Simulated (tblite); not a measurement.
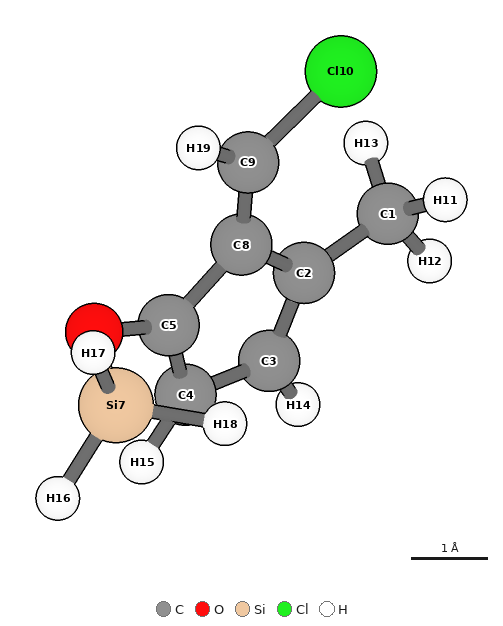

Fig. 1: The structure as given in the input (ball-and-stick view, seen at a tilt; atoms are numbered from 1 in the order of the input).

**Run report: C$_{7}$H$_{9}$ClOSi, geometry relaxation**

C$_{7}$H$_{9}$ClOSi, computed with GFN2-xTB geometry optimisation, gas phase (tblite 0.8.0).

It belongs to a series of runs on one base structure; here: H on C replaced by CH3.

### Input file
```
{"job": {"kind": "relax", "xc": "GFN2-xTB", "basis": "xTB"}, "charge": 0, "multiplicity": 1}
C     -2.788200     0.243500    -0.569000
C     -1.423100    -0.289200    -0.396400
C     -0.861100    -1.313700    -1.044900
C      0.504000    -1.523900    -0.585300
C      0.748300    -0.638800     0.369000
O      1.953900    -0.541500     1.040000
Si     3.285400     0.305100     0.271600
C     -0.426000     0.204400     0.552500
C     -0.548900     1.206400     1.414000
Cl    -2.060400     2.116400     1.511900
H     -2.740700     1.335900    -0.824500
H     -3.247800    -0.219200    -1.489000
H     -3.470200     0.063500     0.279700
H     -1.313500    -1.919600    -1.827400
H      1.211300    -2.267700    -0.908600
H      4.336800    -0.607600    -0.181000
H      3.910700     1.302500     1.142400
H      2.670900     1.049700    -0.840600
H      0.248700     1.502900     2.078100
```

The first line tells a small driver script what to run in tblite; the rest is the geometry in Å.

Hardware: 1 CPU thread, shared host.

Launched with:
```bash
OMP_NUM_THREADS=1 python <driver script> task.json out
```

### What the program printed
```
step      E/eV     max force
  0    -813.99262    2.045
  1    -814.19745    1.587
  2    -814.28867    0.808
  3    -814.32772    0.623
  4    -814.39044    0.460
  5    -814.41518    0.420
  6    -814.44563    0.472
  7    -814.46773    0.369
  8    -814.48431    0.341
  9    -814.49671    0.292
 10    -814.50690    0.288
 11    -814.51753    0.292
 12    -814.52846    0.224
 13    -814.53588    0.158
 14    -814.53989    0.129
 15    -814.54294    0.133
 16    -814.54638    0.155
 17    -814.55000    0.153
 18    -814.55261    0.119
 19    -814.55465    0.127
 20    -814.55671    0.104
 21    -814.55884    0.125
 22    -814.56084    0.128
 23    -814.56267    0.114
 24    -814.56454    0.108
 25    -814.56670    0.116
 26    -814.56916    0.138
 27    -814.57176    0.129
 28    -814.57436    0.111
 29    -814.57700    0.134
 30    -814.57958    0.122
 31    -814.58192    0.109
 32    -814.58423    0.104
 33    -814.58696    0.127
 34    -814.59033    0.169
 35    -814.59388    0.149
 36    -814.59696    0.134
 37    -814.59955    0.125
 38    -814.60222    0.144
 39    -814.60528    0.189
 40    -814.60824    0.157
 41    -814.61065    0.134
 42    -814.61279    0.125
 43    -814.61467    0.113
 44    -814.61626    0.144
 45    -814.61777    0.094
 46    -814.61932    0.075
 47    -814.62027    0.084
 48    -814.62210    0.086
 49    -814.62319    0.073
 50    -814.62401    0.066
 51    -814.62483    0.070
 52    -814.62613    0.100
 53    -814.62778    0.101
 54    -814.62960    0.117
 55    -814.63161    0.143
 56    -814.63376    0.153
 57    -814.63676    0.175
 58    -814.63986    0.115
 59    -814.64328    0.089
 60    -814.64408    0.081
 61    -814.64599    0.075
 62    -814.64694    0.097
 63    -814.64781    0.061
 64    -814.64860    0.074
 65    -814.64955    0.093
 66    -814.65051    0.077
 67    -814.65136    0.066
 68    -814.65202    0.054
 69    -814.65251    0.049
 70    -814.65302    0.062
 71    -814.65353    0.067
 72    -814.65395    0.043
 73    -814.65429    0.043
 74    -814.65460    0.041
 75    -814.65492    0.068
 76    -814.65528    0.068
 77    -814.65559    0.045
 78    -814.65582    0.031
 79    -814.65598    0.028
 80    -814.65613    0.030
 81    -814.65628    0.025
 82    -814.65641    0.026
 83    -814.65653    0.027
 84    -814.65668    0.027
 85    -814.65689    0.034
 86    -814.65724    0.046
 87    -814.65774    0.055
 88    -814.65840    0.053
 89    -814.65917    0.068
 90    -814.66000    0.072
 91    -814.66084    0.069
 92    -814.66170    0.076
 93    -814.66261    0.070
 94    -814.66375    0.066
 95    -814.66487    0.080
 96    -814.66571    0.071
 97    -814.66624    0.095
 98    -814.66678    0.056
 99    -814.66730    0.048
100    -814.66777    0.051
101    -814.66838    0.052
102    -814.66904    0.058
103    -814.66985    0.073
104    -814.67071    0.056
105    -814.67133    0.085
106    -814.67186    0.054
107    -814.67232    0.052
108    -814.67294    0.049
109    -814.67370    0.047
110    -814.67414    0.037
111    -814.67441    0.032
112    -814.67462    0.032
113    -814.67497    0.047
114    -814.67558    0.046
115    -814.67647    0.061
116    -814.67742    0.063
117    -814.67806    0.084
118    -814.67881    0.107
119    -814.67960    0.080
120    -814.68083    0.059
121    -814.68185    0.057
122    -814.68288    0.085
123    -814.68346    0.058
124    -814.68397    0.053
125    -814.68442    0.062
126    -814.68480    0.068
127    -814.68508    0.041
128    -814.68530    0.026
129    -814.68551    0.024
130    -814.68566    0.032
131    -814.68584    0.030
132    -814.68608    0.036
133    -814.68640    0.034
134    -814.68670    0.037
135    -814.68693    0.046
136    -814.68709    0.029
137    -814.68719    0.025
138    -814.68727    0.018
139    -814.68731    0.016
140    -814.68735    0.009
```

### Trajectory as extended XYZ (Å, eV, eV/Å), 6 of the 141 frames kept, from step=0 to step=140
```
19
Properties=species:S:1:pos:R:3:forces:R:3 step=0 energy=-813.99262
C    -2.7882    0.2435   -0.5690   -0.8910   0.4890  -1.5610
C    -1.4231   -0.2892   -0.3964   -0.1980  -0.0610   0.2370
C    -0.8611   -1.3137   -1.0449    0.1390  -0.9690  -0.8940
C     0.5040   -1.5239   -0.5853   -0.3670  -0.7480  -0.7120
C     0.7483   -0.6388    0.3690    1.6990   0.3090   1.0950
O     1.9539   -0.5415    1.0400    0.8040   1.4670  -1.1460
Si    3.2854    0.3051    0.2716   -1.2790  -0.5050   0.5020
C    -0.4260    0.2044    0.5525   -0.1890   0.2510   0.2190
C    -0.5489    1.2064    1.4140   -0.8760   0.6560   0.1630
Cl   -2.0604    2.1164    1.5119    1.2660  -0.2100   0.4650
H    -2.7407    1.3359   -0.8245   -0.1590  -0.8580   0.4770
H    -3.2478   -0.2192   -1.4890    0.3590   0.1540   0.9250
H    -3.4702    0.0635    0.2797    0.4770   0.1860  -0.3490
H    -1.3135   -1.9196   -1.8274    0.1070   0.2430   0.2910
H     1.2113   -2.2677   -0.9086   -0.2190  -0.0140  -0.1760
H     4.3368   -0.6076   -0.1810   -0.2810  -0.1510   0.0710
H     3.9107    1.3025    1.1424   -0.2730  -0.2040   0.2620
H     2.6709    1.0497   -0.8406    0.0750  -0.1920   0.0710
H     0.2487    1.5029    2.0781   -0.1940   0.1570   0.0600
19
Properties=species:S:1:pos:R:3:forces:R:3 step=28 energy=-814.57436
C    -2.8429    0.1910   -0.6262   -0.0320   0.0050  -0.0370
C    -1.4690   -0.3385   -0.4258    0.0200  -0.0240   0.0050
C    -0.8706   -1.3782   -1.0438    0.0130  -0.0320  -0.0310
C     0.5085   -1.5059   -0.6058    0.0100   0.0210  -0.0680
C     0.7551   -0.5357    0.2905    0.0270  -0.0760   0.0690
O     1.8976   -0.1999    0.9179    0.0040   0.0450   0.0080
Si    3.2891    0.3574    0.2750    0.0440   0.0460  -0.0360
C    -0.4871    0.2336    0.4986    0.0430   0.0780  -0.0660
C    -0.5317    1.2197    1.3982   -0.0060   0.0110   0.0220
Cl   -1.8619    2.2129    1.7544   -0.1030  -0.0080  -0.0340
H    -2.8020    1.2507   -0.8749   -0.0230   0.0360   0.0760
H    -3.3388   -0.3245   -1.4447    0.0250  -0.0950   0.0170
H    -3.4404    0.0698    0.2759   -0.0260   0.0480   0.0270
H    -1.3075   -2.0262   -1.7810   -0.0580   0.0150  -0.0030
H     1.2056   -2.2345   -0.9730    0.0070  -0.0110  -0.0150
H     4.1445   -0.7657   -0.1143   -0.0130   0.0440   0.0250
H     3.8111    1.1624    1.3734   -0.0170  -0.1060   0.0110
H     2.9882    1.1852   -0.8975    0.0370  -0.0440   0.0220
H     0.3426    1.4356    1.9956    0.0480   0.0470   0.0090
19
Properties=species:S:1:pos:R:3:forces:R:3 step=56 energy=-814.63376
C    -2.9551    0.0483   -0.4932   -0.0630  -0.0330   0.0010
C    -1.5210   -0.3390   -0.4256   -0.0740  -0.0290  -0.0560
C    -0.8883   -1.3383   -1.0781    0.0600   0.1030  -0.0760
C     0.5320   -1.3235   -0.7633   -0.0330  -0.0820   0.1090
C     0.7612   -0.3190    0.1046    0.0560  -0.0370  -0.0060
O     1.8832    0.0757    0.7199    0.1460   0.0360  -0.0300
Si    3.4619    0.2431    0.3631   -0.0390   0.0020   0.0500
C    -0.5223    0.3575    0.3849    0.0080  -0.0160  -0.0700
C    -0.6138    1.3746    1.2461    0.0640  -0.0560   0.0290
Cl   -2.0338    2.1931    1.6843   -0.0900   0.0570  -0.0170
H    -3.0666    1.0662   -0.8708    0.0420  -0.0360   0.0080
H    -3.4893   -0.6272   -1.1562   -0.0240  -0.0130   0.0030
H    -3.4158    0.0137    0.4944    0.0060  -0.0370  -0.0280
H    -1.3293   -2.0423   -1.7642   -0.0020   0.0700   0.0860
H     1.2480   -2.0341   -1.1358   -0.0110   0.0970  -0.0260
H     4.0897   -0.9971   -0.0958   -0.0610  -0.0110   0.0100
H     3.9181    0.6553    1.6849    0.0060  -0.0080  -0.0490
H     3.6636    1.2711   -0.6640   -0.0650  -0.0450   0.0290
H     0.2677    1.7314    1.7573    0.0740   0.0380   0.0320
19
Properties=species:S:1:pos:R:3:forces:R:3 step=84 energy=-814.65668
C    -2.9735   -0.0350   -0.4548    0.0050   0.0160  -0.0030
C    -1.5139   -0.3167   -0.4152    0.0150  -0.0010  -0.0060
C    -0.8392   -1.2590   -1.1064    0.0040  -0.0060  -0.0130
C     0.5748   -1.2165   -0.7807   -0.0010   0.0030   0.0060
C     0.7673   -0.2465    0.1327    0.0030   0.0030   0.0010
O     1.8802    0.1580    0.7611    0.0140  -0.0100  -0.0120
Si    3.4615    0.1543    0.3764   -0.0010  -0.0170  -0.0150
C    -0.5349    0.3981    0.4076    0.0110  -0.0060   0.0150
C    -0.6409    1.4418    1.2354   -0.0110  -0.0030   0.0030
Cl   -2.0742    2.2927    1.5747   -0.0110  -0.0080   0.0130
H    -3.1622    0.9719   -0.8255   -0.0070   0.0260   0.0000
H    -3.4676   -0.7456   -1.1131   -0.0060   0.0000   0.0120
H    -3.4114   -0.1107    0.5400    0.0020  -0.0090  -0.0010
H    -1.2659   -1.9546   -1.8052    0.0030  -0.0210  -0.0120
H     1.3214   -1.8634   -1.2014    0.0000   0.0110   0.0060
H     3.9318   -1.1511   -0.0895   -0.0180   0.0020   0.0200
H     4.0040    0.5235    1.6738    0.0040   0.0150   0.0080
H     3.7031    1.1473   -0.6710    0.0070  -0.0030  -0.0150
H     0.2297    1.8208    1.7539   -0.0120   0.0080  -0.0070
19
Properties=species:S:1:pos:R:3:forces:R:3 step=112 energy=-814.67462
C    -2.9632   -0.0417   -0.4695    0.0030   0.0020  -0.0010
C    -1.4976   -0.2898   -0.4208    0.0140   0.0040   0.0150
C    -0.7876   -1.1997   -1.1203   -0.0040   0.0140  -0.0180
C     0.6247   -1.0890   -0.8067   -0.0130   0.0040  -0.0030
C     0.7830   -0.1100    0.1037   -0.0060  -0.0300   0.0100
O     1.8978    0.3401    0.6997   -0.0300   0.0050  -0.0110
Si    3.4655    0.0680    0.3408    0.0020   0.0090   0.0160
C    -0.5486    0.4523    0.4160    0.0180  -0.0150   0.0070
C    -0.7216    1.4212    1.3203    0.0140  -0.0030   0.0160
Cl   -2.2131    2.1124    1.7621    0.0130  -0.0050  -0.0160
H    -3.1654    0.9939   -0.7405   -0.0120   0.0100  -0.0060
H    -3.4249   -0.6919   -1.2081   -0.0030  -0.0190   0.0020
H    -3.4258   -0.2275    0.4994    0.0080  -0.0110   0.0130
H    -1.1844   -1.9165   -1.8159   -0.0070   0.0160  -0.0230
H     1.4036   -1.6890   -1.2389   -0.0220  -0.0050   0.0000
H     3.7780   -1.3617    0.3109   -0.0010   0.0010   0.0110
H     4.0725    0.7541    1.4697   -0.0060   0.0240  -0.0100
H     3.7740    0.6528   -0.9652    0.0200  -0.0080   0.0100
H     0.1234    1.8314    1.8561    0.0130   0.0060  -0.0120
19
Properties=species:S:1:pos:R:3:forces:R:3 step=140 energy=-814.68735
C    -2.9788   -0.0868   -0.4136   -0.0010  -0.0010   0.0030
C    -1.5038   -0.2737   -0.4409   -0.0010  -0.0060  -0.0030
C    -0.7942   -1.1269   -1.2088    0.0080  -0.0030   0.0000
C     0.6243   -1.0008   -0.9281    0.0040  -0.0010  -0.0020
C     0.7865   -0.0594    0.0205    0.0010   0.0040   0.0030
O     1.8977    0.4088    0.6054    0.0080  -0.0010  -0.0030
Si    3.4699    0.0263    0.4114   -0.0060  -0.0050   0.0050
C    -0.5464    0.4609    0.3909   -0.0060   0.0010  -0.0020
C    -0.7053    1.4113    1.3170    0.0000  -0.0020   0.0020
Cl   -2.1928    2.0699    1.8155    0.0030  -0.0010  -0.0050
H    -3.2439    0.9388   -0.6687   -0.0030   0.0030   0.0010
H    -3.4490   -0.7579   -1.1283   -0.0030   0.0020   0.0020
H    -3.3759   -0.2973    0.5791   -0.0070   0.0020   0.0000
H    -1.1967   -1.8124   -1.9323    0.0020  -0.0020   0.0000
H     1.4011   -1.5695   -1.4037   -0.0020   0.0010  -0.0040
H     3.7048   -1.3814    0.7358    0.0010  -0.0020   0.0020
H     4.0374    0.9505    1.3801   -0.0020   0.0010   0.0000
H     3.9030    0.2779   -0.9636   -0.0010   0.0050  -0.0050
H     0.1521    1.8313    1.8247    0.0030   0.0030   0.0050
```

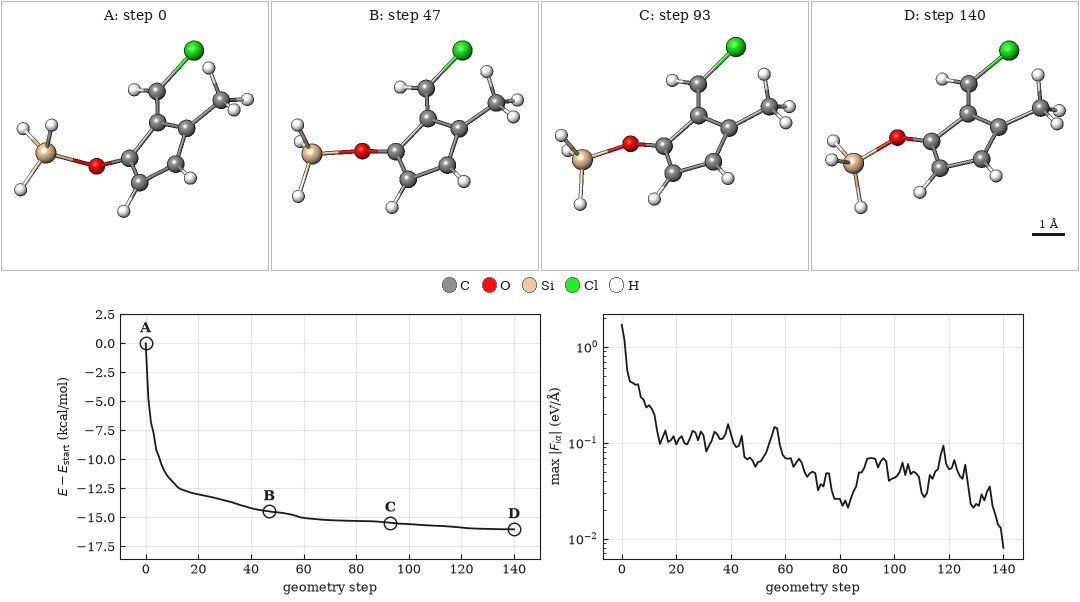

Fig. 2: Frames of the relaxation (ball-and-stick view, seen at a tilt) above the curves, on which the letters mark them (steps are counted from 0).

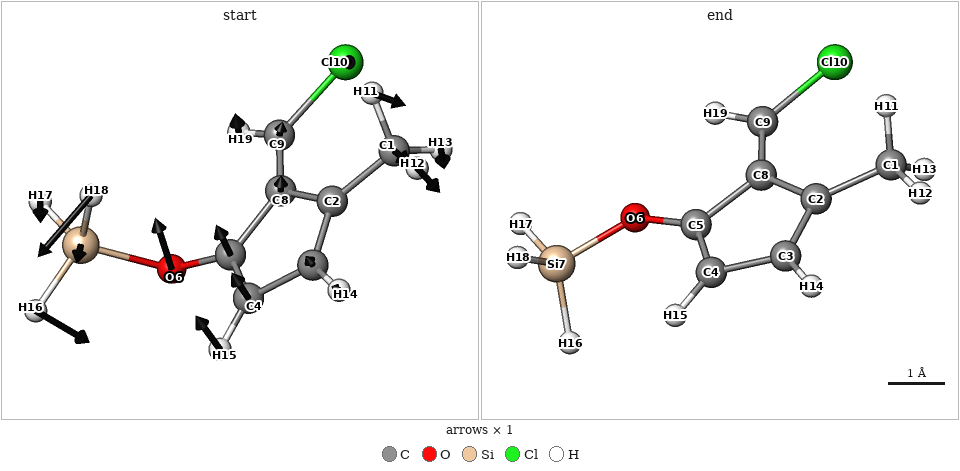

Fig. 3: Before (left) and after (right) the relaxation, at one scale (ball-and-stick view, seen at a tilt). The black arrows give the displacements, at true length. The atom that moves furthest after the best rigid fit is H18 (1.47 Å). Largest moves by element: H 1.47 Å, O 1.05 Å, C 0.68 Å, Si 0.37 Å, Cl 0.33 Å. Distances before and after: O6–Si7 1.755 → 1.630 Å, C9–Cl10 1.767 → 1.701 Å, C5–O6 1.383 → 1.340 Å, C1–H12 1.128 → 1.087 Å. Among the angles that change: O6–Si7–H17 113.1° → 98.5°, C5–O6–Si7 118.9° → 131.8°, H17–Si7–H18 106.4° → 113.7°. Over 140 geometry steps the energy falls by 16.0 kcal/mol. Largest force component: 1.7 eV/Å at the start, 0.008 eV/Å at the end. (Atoms are counted from 1 in the order of the input.)

### Summary

| quantity | value |
| --- | --- |
| outcome | converged |
| total energy | −814.6874 eV |
| wall time | 1.3 s |
| peak memory | 0.18 GiB |

Hardware used: one thread of Arm Neoverse V2. The machine was shared with other jobs.
